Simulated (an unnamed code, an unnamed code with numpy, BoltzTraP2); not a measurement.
# KCuCl2 (invented, alpha-NaFeO2 type): Seebeck coefficient, 300 K against p-type doping, fitted and tested on a withheld row

System: KCuCl2 (invented, alpha-NaFeO2 type), 1 K, 1 Cu and 2 Cl in the cell, space group R-3m. Cell as run: a = 7.033, b = 7.033, c = 7.033 Å, angles 33.2, 33.2, 33.2°, 4 atoms. From the study “Carriers in KCuCl2 (invented, alpha-NaFeO2 type)”.

Method: DFT PBE, scalar-relativistic, plane waves, PAW (unnamed code). Settings shared by all rows: cutoff 420 eV. Semilocal functionals usually give gaps that are too small, and light masses that are too light along with them. The structure was built on a prototype and is not known to exist; its stability against other structures was not tested.

Boltzmann transport in rigid bands with a constant relaxation time, without phonon drag. Mean of the diagonal.

Results; the value marked ? is withheld:

| p-type doping (cm⁻³) | Seebeck coefficient, 300 K (μV/K) |
| --- | --- |
| 1.000e17 | ? |
| 1.000e18 | 776.8 |
| 3.000e18 | 682.2 |
| 1.000e19 | 578.6 |
| 3.000e19 | 484.3 |
| 1.000e20 | 382.1 |
| 3.000e20 | 291.3 |
| 1.000e21 | 199.6 |

What Seebeck coefficient, 300 K should the row at p-type doping = 1.000e17 cm⁻³ hold? Fit a suitable law to the other rows.

**Law.** For a non-degenerate semiconductor the Seebeck coefficient moves by (k/e) ln 10 = 198 μV/K for each decade of carriers, a straight line in log10 n. Only rows with |S| over 200 μV/K (a picked bound, near the onset of degeneracy) and past any maximum of |S| are used. In symbols, S = c0 + c1 log10 n, with Seebeck coefficient, 300 K in μV/K.

**Fit.** Least squares on 6 rows: the means are 19.2385 for log10 n and 532.55 for the value; the sums about the means are Sxx = 4.34129 and Sxy = -852.308. So c1 = Sxy/Sxx = -196.326 and c0 = 532.55 − c1 × 19.2385 = 4309.57.

| p-type doping (cm⁻³) | log10 n | computed | fit | computed − fit |
| --- | --- | --- | --- | --- |
| 1.000e18 | 18 | 776.8 | 775.70 | 1.10 |
| 3.000e18 | 18.477 | 682.2 | 682.05 | 0.15 |
| 1.000e19 | 19 | 578.6 | 579.38 | -0.78 |
| 3.000e19 | 19.477 | 484.3 | 485.73 | -1.43 |
| 1.000e20 | 20 | 382.1 | 383.05 | -0.95 |
| 3.000e20 | 20.477 | 291.3 | 289.40 | 1.90 |

The slope is -196 μV/K a decade, 99 % of the non-degenerate 198.

**Prediction.** At p-type doping = 1.000e17 cm⁻³, log10 n = 17, so the law predicts 972.03 μV/K. The computed value is 975.2 μV/K, 3.17 above the prediction (0.3 % of it). The row lies beyond the fitted rows, so this is an extrapolation. The miss is 2.7 times the rms residual of the fit, 1.18.

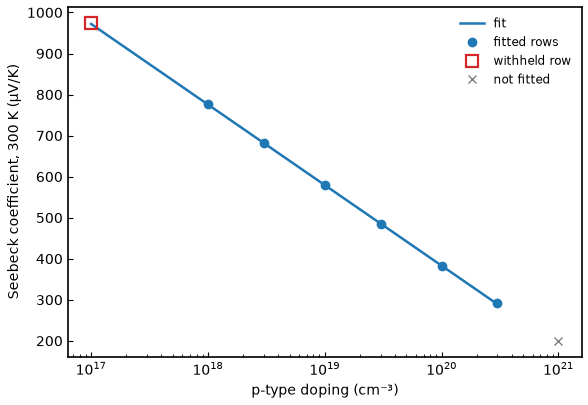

The rows, the fitted law and the withheld row.

Wall times in the study that this comes from, which may hold more runs than are used here (unnamed code, PBE, KCuCl2, 4 atoms, cutoff 420 eV), all on 2 threads of Arm Neoverse V2, shared host:

| run | k-mesh | dense mesh | runs | wall time |
| --- | --- | --- | --- | --- |
| SCF | 6×6×6 | – | 1 | 1.7 s |
| cell relaxation | 6×6×6 | – | 1 | 9.6 s |
| cell relaxation | 9×9×9 | – | 2 | 9.9 to 19 s each |
| SCF, dense-mesh levels and bands, from a saved state | 9×9×9 | 18×18×18 | 1 | 22 s |
| SCF and states at listed k-points, from a saved state | 9×9×9 | – | 1 | 8.8 s |

[Hosts, paths, dates, database ids (printed as entryN), source tags and the programs' standing remarks are cut or masked in the printed files.]
